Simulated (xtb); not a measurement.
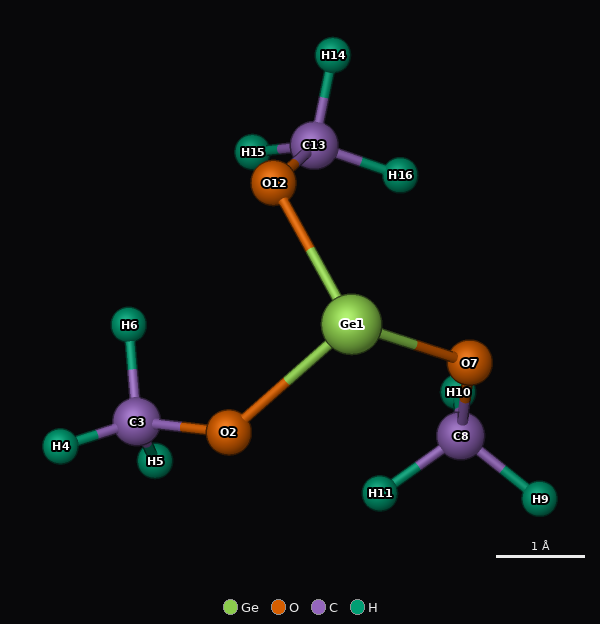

Fig. 1: The starting structure (ball-and-stick view, seen at a tilt; atoms are numbered from 1 in the order of the input). Sticks mark near contacts. Bond lengths as drawn: C–H 0.99 to 1.15 Å, C–O 1.34 to 1.38 Å and Ge–O 1.91 to 2.04 Å.

Run report: C$_{3}$H$_{9}$GeO$_{3}$ (charge −1), geometry relaxation (part 1 of 4)

The run: geometry relaxation of C$_{3}$H$_{9}$GeO$_{3}$, charge −1, SMILES C[O][Ge-]([O]C)[O]C. Method and program: GFN2-xTB (xtb 6.7.1).

Output
```
* xtb version 6.7.1
   ID    Z sym.   atoms
    1   32 Ge     1
    2    8 O      2, 7, 12
    3    6 C      3, 8, 13
    4    1 H      4-6, 9-11, 14-16

           -------------------------------------------------
          |                Calculation Setup                |
           -------------------------------------------------

          program call               : xtb --opt tight --input xcontrol -P 1 -- input.xyz
          coordinate file            : input.xyz
          omp threads                :                     1

           -------------------------------------------------
          |                 G F N 2 - x T B                 |
           -------------------------------------------------

      * Hamiltonian:
        H0-scaling (s, p, d)           1.850000    2.230000    2.230000
        zeta-weighting                 0.500000
      * Dispersion:
        s8                             2.700000
        a1                             0.520000
        a2                             5.000000
        s9                             5.000000
      * Repulsion:
        kExp                           1.500000    1.000000
        rExp                           1.000000
      * Coulomb:
        alpha                          2.000000
        third order                    shell-resolved
        anisotropic                    true
        a3                             3.000000
        a5                             4.000000
        cn-shift                       1.200000
        cn-exp                         4.000000
        max-rad                        5.000000

          ...................................................
          :                      SETUP                      :
          :.................................................:
          :  # basis functions                  43          :
          :  # atomic orbitals                  42          :
          :  # shells                           24          :
          :  # electrons                        44          :
          :  max. iterations                   250          :
          :  Hamiltonian                  GFN2-xTB          :
          :  restarted?                      false          :
          :  GBSA solvation                  false          :
          :  PC potential                    false          :
          :  electronic temp.          300.0000000     K    :
          :  accuracy                    1.0000000          :
          :  -> integral cutoff          0.2500000E+02      :
          :  -> integral neglect         0.1000000E-07      :
          :  -> SCF convergence          0.1000000E-05 Eh   :
          :  -> wf. convergence          0.1000000E-03 e    :
          :  Broyden damping             0.4000000          :
          :  net charge                         -1          :
          :  unpaired electrons                  0          :
          ...................................................

 iter      E             dE          RMSdq      gap      omega  full diag
   1    -25.2274398 -0.252274E+02  0.541E+00    4.07       0.0  T
   2    -25.4690973 -0.241657E+00  0.560E+00    6.77       1.0  T
   3    -25.5996924 -0.130595E+00  0.327E+00    6.31       1.0  T
   4    -25.6107586 -0.110662E-01  0.665E-01    5.67       1.0  T
   5    -25.6139553 -0.319671E-02  0.556E-01    6.22       1.0  T
   6    -25.6183278 -0.437246E-02  0.119E-01    6.02       1.0  T
   7    -25.6183633 -0.355445E-04  0.291E-02    6.01       1.0  T
   8    -25.6183787 -0.153781E-04  0.625E-03    5.99       4.0  T
   9    -25.6183788 -0.125927E-06  0.344E-03    5.99       7.3  T
  10    -25.6183789 -0.198006E-07  0.243E-03    5.99      10.3  T
  11    -25.6183789 -0.885663E-07  0.279E-04    5.99      89.5  T
  12    -25.6183789 -0.106959E-08  0.119E-04    5.99     209.7  T

   *** convergence criteria satisfied after 12 iterations ***

         #    Occupation            Energy/Eh            Energy/eV
      -------------------------------------------------------------
         1        2.0000           -0.4871677             -13.2565
       ...           ...                  ...                  ...
        16        2.0000           -0.2857661              -7.7761
        17        2.0000           -0.2274995              -6.1906
        18        2.0000           -0.2231645              -6.0726
        19        2.0000           -0.2110400              -5.7427
        20        2.0000           -0.2083061              -5.6683
        21        2.0000           -0.1980586              -5.3894
        22        2.0000           -0.1899137              -5.1678 (HOMO)
        23                          0.0302731               0.8238 (LUMO)
        24                          0.0520646               1.4168
        25                          0.1283631               3.4929
        26                          0.2181935               5.9373
        27                          0.2463042               6.7023
       ...                                ...                  ...
        42                          0.8365869              22.7647
      -------------------------------------------------------------
                  HL-Gap            0.2201868 Eh            5.9916 eV
             Fermi-level           -0.0798203 Eh           -2.1720 eV

 SCC (total)                   0 d,  0 h,  0 min,  0.021 sec
 SCC setup                      ...        0 min,  0.000 sec (  0.775%)
 Dispersion                     ...        0 min,  0.000 sec (  0.641%)
 classical contributions        ...        0 min,  0.000 sec (  0.189%)
 integral evaluation            ...        0 min,  0.003 sec ( 13.964%)
 iterations                     ...        0 min,  0.011 sec ( 51.842%)
 molecular gradient             ...        0 min,  0.007 sec ( 31.100%)
 printout                       ...        0 min,  0.000 sec (  1.412%)

         :::::::::::::::::::::::::::::::::::::::::::::::::::::
         ::                     SUMMARY                     ::
         :::::::::::::::::::::::::::::::::::::::::::::::::::::
         :: total energy             -25.405707235534 Eh    ::
         :: gradient norm              0.196008748722 Eh/a0 ::
         :: HOMO-LUMO gap              5.991587508231 eV    ::
         ::.................................................::
         :: SCC energy               -25.618325491033 Eh    ::
         :: -> isotropic ES            0.190517981257 Eh    ::
         :: -> anisotropic ES         -0.003851892661 Eh    ::
         :: -> anisotropic XC         -0.002548904391 Eh    ::
         :: -> dispersion             -0.012480136337 Eh    ::
         :: repulsion energy           0.212618255499 Eh    ::
         :: add. restraining           0.000000000000 Eh    ::
         :: total charge              -1.000000000000 e     ::
         :::::::::::::::::::::::::::::::::::::::::::::::::::::

      -----------------------------------------------------------
     |                   =====================                   |
     |                        A N C O P T                        |
     |                   =====================                   |
     |               Approximate Normal Coordinate               |
     |                Rational Function Optimizer                |
      -----------------------------------------------------------
      -----------------------------------------------------------
     |                   =====================                   |
     |                        A N C O P T                        |
     |                   =====================                   |
     |               Approximate Normal Coordinate               |
     |                Rational Function Optimizer                |
      -----------------------------------------------------------

          ...................................................
          :                      SETUP                      :
          :.................................................:
          :   optimization level             tight          :
          :   max. optcycles                   200          :
          :   ANC micro-cycles                  20          :
          :   degrees of freedom                42          :
          :.................................................:
          :   RF solver                   davidson          :
          :   write xtbopt.log                true          :
          :   linear?                        false          :
          :   energy convergence         0.1000000E-05 Eh   :
          :   grad. convergence          0.8000000E-03 Eh/α :
          :   maxmium RF displ.          1.0000000          :
          :   Hlow (freq-cutoff)         0.1000000E-01      :
          :   Hmax (freq-cutoff)         5.0000000          :
          :   S6 in model hess.         20.0000000          :
          ...................................................

generating ANC from exact Hessian ...
Using Swart-Hessian
 Shifting diagonal of input Hessian by    0.0000000000000000
 Lowest  eigenvalues of input Hessian
    0.000000    0.000000    0.000000    0.000000    0.000000    0.000000
    0.080040    0.083518    0.097327    0.106849    0.112699    0.135329
    0.202477    0.222856    0.251655    0.264320    0.311686    0.318758
 Highest eigenvalues
    1.378937    1.407926    1.460379    1.719634    1.765671    1.859038

........................................................................
.............................. CYCLE    1 ..............................
........................................................................

 iter      E             dE          RMSdq      gap      omega  full diag
   1    -25.6183789 -0.256184E+02  0.148E-05    5.99       0.0  T
   2    -25.6183789 -0.351719E-12  0.111E-05    5.99    2257.0  T
   3    -25.6183789 -0.284217E-13  0.729E-06    5.99    3430.0  T
     SCC iter.                  ...        0 min,  0.003 sec
     gradient                   ...        0 min,  0.008 sec
 * total energy  :   -25.4057072 Eh     change       -0.2082388E-09 Eh
   gradient norm :     0.1960085 Eh/α   predicted     0.0000000E+00 (-100.00%)
   displ. norm   :     0.1876535 α      lambda       -0.3239236E-01
   maximum displ.:     0.0544621 α      in ANC's #24, #36, #38, ...

........................................................................
.............................. CYCLE    2 ..............................
........................................................................

 iter      E             dE          RMSdq      gap      omega  full diag
   1    -25.6116107 -0.256116E+02  0.276E-01    6.07       0.0  T
   2    -25.6116562 -0.454643E-04  0.179E-01    6.08       1.0  T
   3    -25.6116554  0.778065E-06  0.464E-02    6.06       1.0  T
   4    -25.6116594 -0.395606E-05  0.238E-02    6.08       1.0  T
   5    -25.6116638 -0.442055E-05  0.122E-02    6.07       2.1  T
   6    -25.6116640 -0.186079E-06  0.305E-03    6.07       8.2  T
   7    -25.6116640 -0.364767E-08  0.132E-03    6.07      19.0  T
   8    -25.6116640 -0.527756E-09  0.213E-04    6.07     117.5  T
   9    -25.6116640 -0.289724E-10  0.782E-05    6.07     319.9  T
     SCC iter.                  ...        0 min,  0.009 sec
     gradient                   ...        0 min,  0.007 sec
 * total energy  :   -25.4278221 Eh     change       -0.2211485E-01 Eh
   gradient norm :     0.0777269 Eh/α   predicted    -0.1676651E-01 ( -24.18%)
   displ. norm   :     0.1580569 α      lambda       -0.1090073E-01
   maximum displ.:     0.0641003 α      in ANC's #24, #19, #11, ...

........................................................................
.............................. CYCLE    3 ..............................
........................................................................

 iter      E             dE          RMSdq      gap      omega  full diag
   1    -25.6066117 -0.256066E+02  0.254E-01    6.15       0.0  T
   2    -25.6066524 -0.407069E-04  0.165E-01    6.16       1.0  T
   3    -25.6066523  0.169460E-06  0.493E-02    6.15       1.0  T
   4    -25.6066534 -0.114912E-05  0.189E-02    6.16       1.3  T
   5    -25.6066571 -0.369087E-05  0.898E-03    6.15       2.8  T
   6    -25.6066572 -0.697269E-07  0.347E-03    6.15       7.2  T
   7    -25.6066572 -0.555985E-08  0.980E-04    6.15      25.5  T
   8    -25.6066572 -0.493856E-09  0.235E-04    6.15     106.2  T
     SCC iter.                  ...        0 min,  0.008 sec
     gradient                   ...        0 min,  0.007 sec
 * total energy  :   -25.4347424 Eh     change       -0.6920274E-02 Eh
   gradient norm :     0.0278854 Eh/α   predicted    -0.5586524E-02 ( -19.27%)
   displ. norm   :     0.0851364 α      lambda       -0.2013197E-02
   maximum displ.:     0.0399197 α      in ANC's #24, #19, #26, ...

........................................................................
.............................. CYCLE    4 ..............................
........................................................................
```

The xtb run behind this (16 atoms in its input) took 0.43 s (wall time) on one thread of Intel Xeon at 2.7 GHz. Launch command: `xtb --opt tight --input xcontrol -P 1 -- input.xyz > xtb.out`. The host was shared with other jobs, which can slow a run.
